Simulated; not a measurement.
**Single-point calculation of Sn₅Ge**

- system: Sn₅Ge (P-3m1, 12 atoms in the cell)
- method: DFT PBE, scalar-relativistic, plane waves, PAW, no spin polarisation

The structure was made by a generator, so it may or may not be a known phase. Figures and captions count atoms from 1; the log counts them from 0 in places.

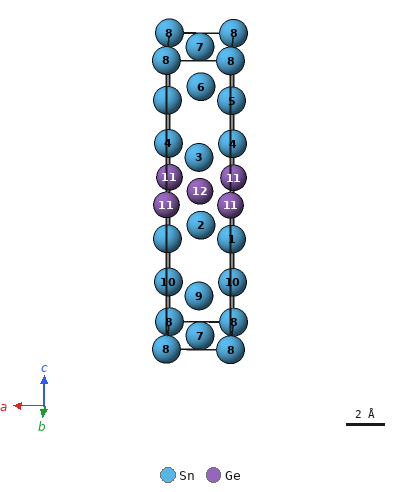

The structure (spheres-only view of the cell of the calculation, seen at an oblique angle; atoms are numbered from 1 in the order of the input).

## Input
```yaml
crystal:
  lattice:
    - [1.7076816153, -2.9577913208, 0.0]
    - [-5.1230448458, -2.9577913209, 0.0]
    - [0.0, 0.0, -15.8938803628]
  atoms:
    - { symbol: Sn, position: [1.0, 0.6666666667, 0.35079912] }
    - { symbol: Sn, position: [0.5, 0.1666666667, 0.35079912] }
    - { symbol: Sn, position: [0.5, 0.8333333333, 0.64920088] }
    - { symbol: Sn, position: [1.0, 0.3333333333, 0.64920088] }
    - { symbol: Sn, position: [1.0, 0.6666666667, 0.8304270776] }
    - { symbol: Sn, position: [0.5, 0.1666666667, 0.8304270776] }
    - { symbol: Sn, position: [0.5, 0.5, 0.0] }
    - { symbol: Sn, position: [0.0, 0.0, 0.0] }
    - { symbol: Sn, position: [0.5, 0.8333333333, 0.1695729224] }
    - { symbol: Sn, position: [1.0, 0.3333333333, 0.1695729224] }
    - { symbol: Ge, position: [0.0, 1.0, 0.5] }
    - { symbol: Ge, position: [0.5, 0.5, 0.5] }
basis:
  ecutwfc: 420
kpoints:
  mp_grid: { grid: [6, 4, 2] }
hamiltonian:
  xc: pbe
scf:
  occupations: { method: gaussian, width: 0.2 }
  lower_state_search: "off"
output:
  forces: true
  stress: true
  eigenvalues: true
```

Launch command:
```bash
dft run input.yaml --threads 1 --pin off --max-ram 2560MiB --backend cpu --events-out ev --progress --plain --runs-dir out
```

## Output
```
Engine: dft, x86_64-unknown-linux-gnu
Pseudopotentials: kind: paw
Pseudopotential: Sn, paw, valence charge 14, recommended cutoff 420 eV (normal), Sn.paw
Pseudopotential: Ge, paw, valence charge 14, recommended cutoff 420 eV (normal), Ge.paw
Functional definition: PBE
  parameter kappa = 0.804
  parameter beta = 0.06672455060314922
  exchange = pbe_x(kappa = kappa, mu = beta*pi^2/3)
  correlation = pbe_c(beta = beta)
Crystal: 12 atoms, lattice volume = 321.118 Å³
Basis set: ecut = 420 eV, 6257 PW (Γ), exchange–correlation on 48×80×216 points (8 copies of the dense FFT grid, shifted against one another)
Bands: 101, of which v1, the nominal top of the filled ones, is band 84 counted from 1 (83 counted from 0)
Symmetry: 8 space group operations
Space group: P-3m1 (ITA 164), of the structure as read, at distance tolerance 6.8e-5 Å
k-points: 24 of 48
Non-local potential: Sn, projectors of the file, l = 0: 2, l = 1: 2, l = 2: 2, l = 3: 2
Non-local potential: Ge, projectors of the file, l = 0: 2, l = 1: 2, l = 2: 3, l = 3: 1
PAW form: soft (Blöchl's): semilocal exchange-correlation on the pseudo side does not see the compensation charge
PAW one-centre angular grid: Sn, 590 points (default); XC on 64 Gauss nodes
PAW one-centre angular grid: Ge, 590 points (default); XC on 64 Gauss nodes
Initial density: superposition of atomic densities (neutral atoms: chi_scale 0, normalization atom), corrected by the library's trained network
Initial wavefunctions: pseudopotential atomic-orbital guess
Functional: x = pbe(κ = 0.804, μ = 0.2195149727645171), c = pbe(β = 0.06672455060314922)
SCF iter   1: F=—  HF=-68830.530855 eV  |F-HF|=—  |Δ(HF+E_count)|=         —  Δρ=1.14e-3  dr2=7.29e-3  ethr=1.77e-3  ⟨swp⟩=6.7  Hψ=9350  notcnv=0
preconditioner: auto → Kerker (q_TF=auto, 2.449 Å⁻¹)  [metal: Δε(μ)=0.023 eV  Ē_g=19.411 eV  σ=0.200 eV  W_gap=0.07  n_scr=94 (ndim 8)  ℏωp=26.9 eV  f_vac=0.000  D(μ)=7.53/eV (n_scr^D=38)]
SCF iter   2: F=—  HF=-68830.523081 eV  |F-HF|=—  |Δ(HF+E_count)|=   7.77e-3  Δρ=8.81e-4  dr2=3.33e-3  ethr=4.34e-6  ⟨swp⟩=2.1  Hψ=4757  notcnv=0
SCF iter   3: F=—  HF=-68830.522777 eV  |F-HF|=—  |Δ(HF+E_count)|=   3.04e-4  Δρ=4.82e-4  dr2=1.40e-3  ethr=1.98e-6  ⟨swp⟩=2.1  Hψ=4247  notcnv=0
SCF iter   4: F=—  HF=-68830.522724 eV  |F-HF|=—  |Δ(HF+E_count)|=   5.34e-5  Δρ=2.23e-4  dr2=1.16e-4  ethr=8.34e-7  ⟨swp⟩=2.9  Hψ=4078  notcnv=0
SCF iter   5: F=—  HF=-68830.522661 eV  |F-HF|=—  |Δ(HF+E_count)|=   6.29e-5  Δρ=1.45e-4  dr2=4.98e-5  ethr=6.91e-8  ⟨swp⟩=2.2  Hψ=4035  notcnv=0
SCF iter   6: F=—  HF=-68830.522713 eV  |F-HF|=—  |Δ(HF+E_count)|=   5.24e-5  Δρ=2.11e-5  dr2=1.36e-6  ethr=2.97e-8  ⟨swp⟩=2.0  Hψ=4259  notcnv=0
SCF iter   7: F=—  HF=-68830.522713 eV  |F-HF|=—  |Δ(HF+E_count)|=   3.23e-7  Δρ=1.51e-5  dr2=4.43e-7  ethr=8.07e-10  ⟨swp⟩=2.0  Hψ=4252  notcnv=0
SCF iter   8: F=-68830.522713 eV  HF=-68830.522713 eV  |F-HF|=6.55e-8  |Δ(HF+E_count)|=   2.46e-7  Δρ=5.15e-6  dr2=5.77e-8  ethr=5.95e-11  ⟨swp⟩=9.6  Hψ=12096  notcnv=0
SCF 1 converged in 8 iterations: F = -68830.522713 eV  dr2 = 5.77e-8
  greatest PAW one-centre occupation: 0.998 electrons in one spin orbital (limit 2), on the Ge atom at site 11 (counted from 0), in its partial waves of l = 2
```

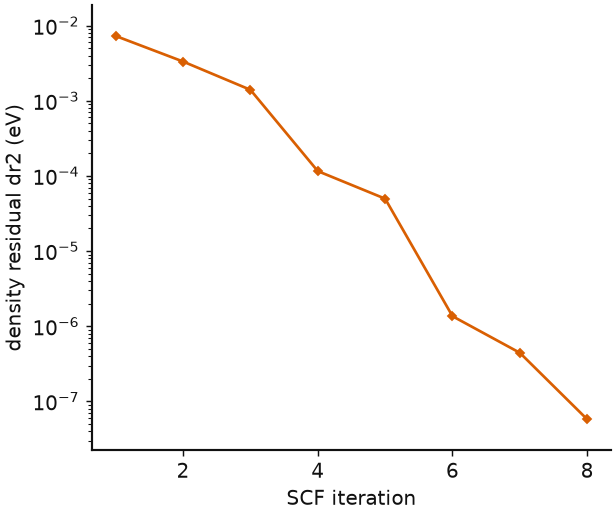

Convergence of the self-consistent field: density residual dr2 against the SCF iteration. The residual falls at every step.

```
SCF converged after 8 iterations
Free energy (F): -68830.522713 eV
Harris-Foulkes:  -68830.522713 eV  (|F-HF|=6.55e-8)
Internal energy: -68830.371600 eV  (E = F + TS)
E sigma→0 (E₀):  -68830.447157 eV
Entropy (-TS):   -0.151112 eV (-12.593 meV/atom)
Fermi energy:    10.394439 eV
--- Per-component energies (eV) ---
  E_band       = -1119.238585
  E_kinetic    = 2075.712946
  E_local      = -13336.831137  (includes V_loc(G=0)·N_el)
  E_nonlocal   = 501.259261
  E_hartree    = 7432.291479
  E_xc         = -3979.007960
  E_vxc        = -1090.224687  (∫ρ·V_xc dr)
  E_paw        = -45376.318439  (= ΣΔE_a)
  E_vpaw       = -4133.767126  (= ΣTr[D̂ρ^β])
  E_aug_tail   = 0.000563  (compensation charges beyond the density's cutoff)
  E_ewald      = -16147.478312
  E_smearing   = -0.151112  (= −TS)
  E_closure    = 0.000000  (closes the sum)
  Σ components = -68830.522713   (vs F -68830.522713, Δ=0.00e0)
--- Forces (eV/Å), atoms counted from 1 ---
  atom   1  Sn     0.00546099     0.00315290    -0.06242556
  atom   2  Sn     0.00546099     0.00315290    -0.06242556
  atom   3  Sn    -0.00546099    -0.00315290     0.06242556
  atom   4  Sn    -0.00546099    -0.00315290     0.06242556
  atom   5  Sn     0.00204093     0.00117833    -0.01224543
  atom   6  Sn     0.00204093     0.00117833    -0.01224543
  atom   7  Sn     0.00000000    -0.00000000     0.00000000
  atom   8  Sn     0.00000000     0.00000000     0.00000000
  atom   9  Sn    -0.00204093    -0.00117833     0.01224543
  atom  10  Sn    -0.00204093    -0.00117833     0.01224543
  atom  11  Ge    -0.00000000     0.00000000     0.00000000
  atom  12  Ge     0.00000000     0.00000000     0.00000000
  max |Σ_I F_I| component: 6.51e-18 eV/Å
--- Stress (GPa, compression-positive) ---
       -0.177556      -0.415722       0.130676
       -0.415722       0.302479       0.075446
        0.130676       0.075446       0.402242
  P = ⅓ Tr σ = 0.1757 GPa (1.757 kbar)
--- Band table (eV; the first three rows and the last of 24) ---
  k-point 0: bands = ["-14.3098", "-14.3054", "-14.3050", "-14.2985", "-14.2917", "-14.2874", "-14.2853", "-14.2815", "-14.2774", "-14.2763", "-11.2394", "-11.2206", "-11.1938", "-11.1871", "-11.1860", "-11.1789", "-11.1783", "-11.1764", "-11.1723", "-11.1719", "-11.1718", "-11.1680", "-11.1539", "-11.1527", "-11.1453", "-11.1450", "-11.1383", "-11.1382", "-11.1318", "-11.1291", "-11.1291", "-11.1282", "-11.1263", "-11.1263", "-11.1260", "-11.1110", "-11.1099", "-11.1015", "-11.1000", "-11.0792", "-11.0785", "-11.0717", "-11.0597", "-11.0556", "-11.0489", "-11.0482", "-11.0458", "-11.0454", "-11.0449", "-11.0433", "-11.0311", "-11.0276", "-11.0236", "-11.0091", "-11.0086", "-11.0043", "-11.0010", "-11.0004", "-10.9863", "-10.9725", "-0.9766", "-0.3055", "0.1042", "1.5053", "1.9314", "2.4571", "3.5697", "3.5752", "4.0310", "4.1363", "4.2551", "5.4071", "5.7759", "6.0222", "6.6688", "7.0512", "7.0916", "8.7189", "8.9034", "9.3424", "9.6919", "10.5679", "10.6368", "11.6905", "12.5985", "12.9294", "13.0446", "13.2464", "13.7133", "14.4285", "14.4721", "14.4754", "14.5410", "14.7491", "14.9813", "15.5149", "15.9997", "16.0024", "16.0484", "16.1898", "16.2301"]
  k-point 1: bands = ["-14.3098", "-14.3054", "-14.3050", "-14.2985", "-14.2917", "-14.2874", "-14.2853", "-14.2815", "-14.2774", "-14.2763", "-11.2395", "-11.2205", "-11.1939", "-11.1871", "-11.1860", "-11.1789", "-11.1784", "-11.1760", "-11.1727", "-11.1719", "-11.1718", "-11.1679", "-11.1541", "-11.1524", "-11.1456", "-11.1454", "-11.1378", "-11.1376", "-11.1313", "-11.1301", "-11.1297", "-11.1281", "-11.1266", "-11.1264", "-11.1257", "-11.1107", "-11.1099", "-11.1015", "-11.1000", "-11.0792", "-11.0785", "-11.0715", "-11.0618", "-11.0540", "-11.0491", "-11.0489", "-11.0463", "-11.0449", "-11.0445", "-11.0424", "-11.0329", "-11.0260", "-11.0236", "-11.0091", "-11.0085", "-11.0044", "-11.0011", "-11.0005", "-10.9864", "-10.9726", "-0.9548", "-0.4545", "0.6502", "0.6775", "2.4576", "2.8996", "3.1900", "3.5348", "3.7207", "3.7942", "4.8272", "4.9150", "6.0196", "6.1675", "7.3001", "7.3115", "7.6302", "7.6375", "8.1210", "8.2983", "11.4381", "11.5406", "11.7031", "11.7119", "11.9538", "12.1506", "12.1913", "12.4636", "13.5587", "13.6389", "14.4722", "14.4755", "15.0890", "15.5683", "15.5939", "15.6743", "15.7261", "15.9563", "15.9587", "15.9707", "16.4737"]
  k-point 2: bands = ["-14.3087", "-14.3051", "-14.3018", "-14.2966", "-14.2902", "-14.2881", "-14.2871", "-14.2818", "-14.2800", "-14.2788", "-11.2307", "-11.2149", "-11.1891", "-11.1850", "-11.1837", "-11.1743", "-11.1732", "-11.1707", "-11.1652", "-11.1625", "-11.1620", "-11.1541", "-11.1502", "-11.1496", "-11.1492", "-11.1439", "-11.1365", "-11.1305", "-11.1274", "-11.1258", "-11.1241", "-11.1236", "-11.1218", "-11.1160", "-11.1127", "-11.1114", "-11.1008", "-11.1000", "-11.0910", "-11.0781", "-11.0780", "-11.0699", "-11.0683", "-11.0671", "-11.0568", "-11.0562", "-11.0530", "-11.0496", "-11.0476", "-11.0455", "-11.0435", "-11.0421", "-11.0284", "-11.0272", "-11.0267", "-11.0138", "-11.0024", "-11.0018", "-11.0000", "-10.9886", "-0.7109", "-0.0293", "0.3809", "1.3328", "1.7783", "2.1378", "2.1964", "2.5559", "3.7729", "4.1451", "4.2613", "5.3997", "6.3137", "7.0139", "7.4750", "7.8659", "8.5014", "8.9149", "9.2700", "9.5726", "9.8805", "10.9846", "11.7843", "11.9575", "12.3015", "12.4802", "12.8859", "12.8966", "13.3473", "13.5607", "13.7861", "13.9467", "14.5866", "14.7203", "14.8868", "14.9983", "15.0227", "15.0690", "15.2505", "15.5229", "15.5516"]
  k-point 23: bands = ["-14.3122", "-14.3122", "-14.2957", "-14.2957", "-14.2882", "-14.2882", "-14.2792", "-14.2792", "-14.2742", "-14.2742", "-11.2403", "-11.2403", "-11.2216", "-11.2216", "-11.1936", "-11.1936", "-11.1770", "-11.1770", "-11.1745", "-11.1745", "-11.1676", "-11.1676", "-11.1560", "-11.1560", "-11.1507", "-11.1507", "-11.1299", "-11.1299", "-11.1286", "-11.1286", "-11.1267", "-11.1267", "-11.1085", "-11.1085", "-11.0703", "-11.0703", "-11.0637", "-11.0637", "-11.0551", "-11.0551", "-11.0487", "-11.0487", "-11.0451", "-11.0451", "-11.0311", "-11.0311", "-11.0244", "-11.0244", "-11.0217", "-11.0217", "-11.0096", "-11.0096", "-11.0084", "-11.0084", "-11.0036", "-11.0036", "-10.9840", "-10.9840", "-10.9721", "-10.9721", "2.4566", "2.4566", "3.5342", "3.5342", "3.7205", "3.7205", "3.7948", "3.7948", "4.8271", "4.8271", "4.9152", "4.9152", "6.0197", "6.0197", "6.1691", "6.1691", "7.6307", "7.6307", "7.6381", "7.6381", "8.1221", "8.1221", "8.3000", "8.3000", "11.4382", "11.4382", "11.5404", "11.5404", "11.7024", "11.7024", "11.7125", "11.7125", "12.1918", "12.1918", "12.4634", "12.4634", "13.5584", "13.5584", "13.6386", "13.6386", "15.0889"]
```

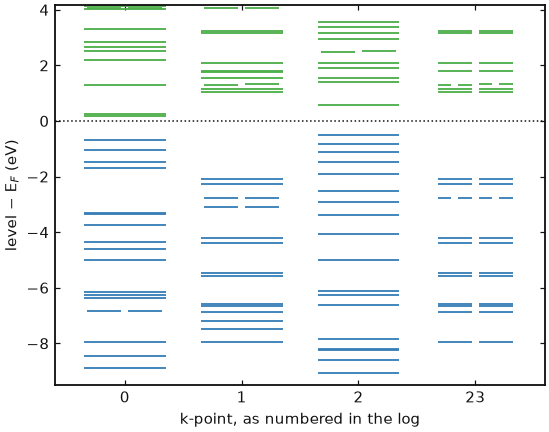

Kohn–Sham levels near the Fermi level (dotted) at the few k-points that the log prints; levels within 0.02 eV of each other stand side by side. The system is metallic on the full mesh.

## Summary

| quantity | value |
| --- | --- |
| outcome | converged |
| space group (tolerance 0.01 Å) | P-3m1 (164) |
| electrons treated | 168 |
| free energy | −68830.5227 eV |
| Fermi energy | 10.394 eV |
| gap on the k-point mesh | none (metallic) |
| pressure | 0.18 GPa |
| largest force (length of the vector) | 0.063 eV/Å |
| hardware | 1 thread of Intel Xeon @ 2.50GHz (Skylake/Cascade Lake), 189 GiB of memory available, shared host |
| wall time | 96 s |
| peak memory | 0.89 GiB |
